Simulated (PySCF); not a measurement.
**C$_{3}$H$_{5}$CuN$_{2}$O (Cu(IH)(OH)): density, localisation and related maps**

Input

```
{"job": {"kind": "uv", "xc": "CAM-B3LYP", "basis": "def2-SVPD", "ip": true, "nstates": 15}, "charge": 0, "multiplicity": 1}
Cu     0.026033    -0.162116    -2.152459
C     -0.024149    -0.046206    -0.285948
N     -1.037160    -0.377286     0.552059
C     -0.731955    -0.153459     1.877423
C      0.531451     0.344190     1.889292
N      0.929166     0.395240     0.570304
H     -1.915191    -0.745446     0.211752
H     -1.419858    -0.362310     2.691444
H      1.164924     0.655958     2.714558
H      1.828263     0.724606     0.246023
O     -0.034501    -0.311672    -3.931273
H      0.798438    -0.044240    -4.332184
```

Run with:

```sh
OMP_NUM_THREADS=1 python probes_run.py task.json out
```

Geometry: PBE0-D3(BJ)/def2-SVP.

Level of theory: PySCF 2.14.0, CAM-B3LYP/def2-SVPD, SCF density, gas phase.

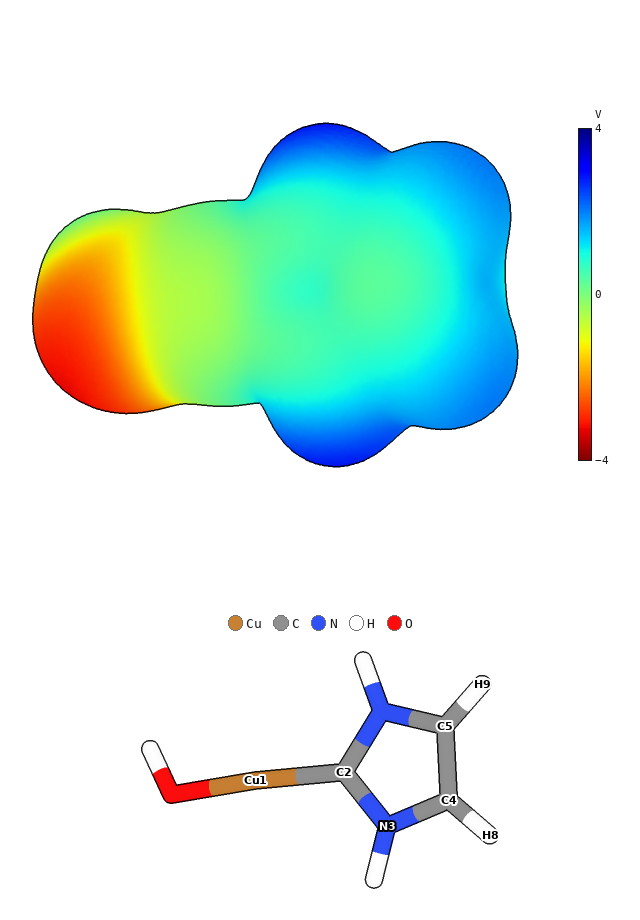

Figure 1. The molecular electrostatic potential painted on the density surface at 0.002 e/bohr³, seen at a tilt; red is negative and blue positive. The bare structure is drawn below in the same view.

Question: Where is the surface potential most negative and most positive?

Answer: The most negative region (about −3.2 V) lies over O11, the most positive (about +2.9 V) over H7 and H10. O11 is a likely acceptor of a hydrogen bond.

Question: How polar is the molecule by this calculation?

Answer: Its dipole moment is 9.43 D.

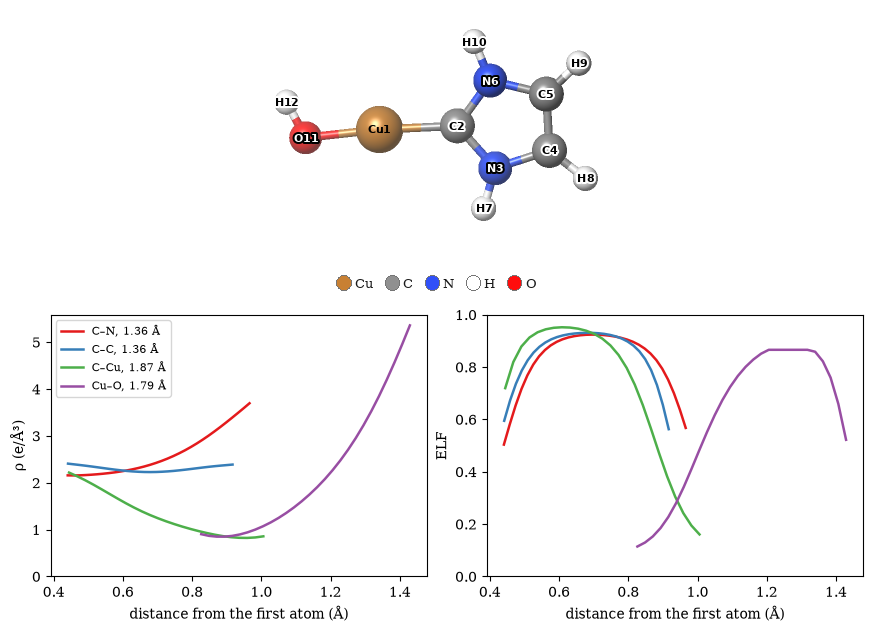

Figure 2. Electron density and ELF along straight lines between neighbouring atoms. The curves leave out the atomic cores. The structure is drawn too.

Question: What can be read from the curves?

Answer: C–N (1.36 Å): the density is about 2.4 e/Å³ at the midpoint; the ELF peaks at about 0.90 between the atoms, as expected for a covalent bond.
C–C (1.36 Å): the density is about 2.2 e/Å³ at the midpoint; the ELF peaks at about 0.95 between the atoms, as expected for localised, covalent bonding.
C–Cu (1.87 Å): ρ is about 0.83 e/Å³ halfway; the ELF peaks at about 0.95 in the valence shell of C, 0.6 Å from its nucleus, and is about 0.30 at the midpoint.
Cu–O (1.79 Å): ρ at the midpoint is about 0.85 e/Å³; the ELF peaks at about 0.85 in the valence shell of O, 0.6 Å from its nucleus, and is about 0.20 at the midpoint.

Run time: the TDDFT CAM-B3LYP/def2-SVPD run behind this (12 atoms in its input) took 6.1 min of wall time on one thread of Intel Xeon at 2.5 GHz, with a peak memory of 1.2 GiB. The host was shared with other jobs, which can slow a run.
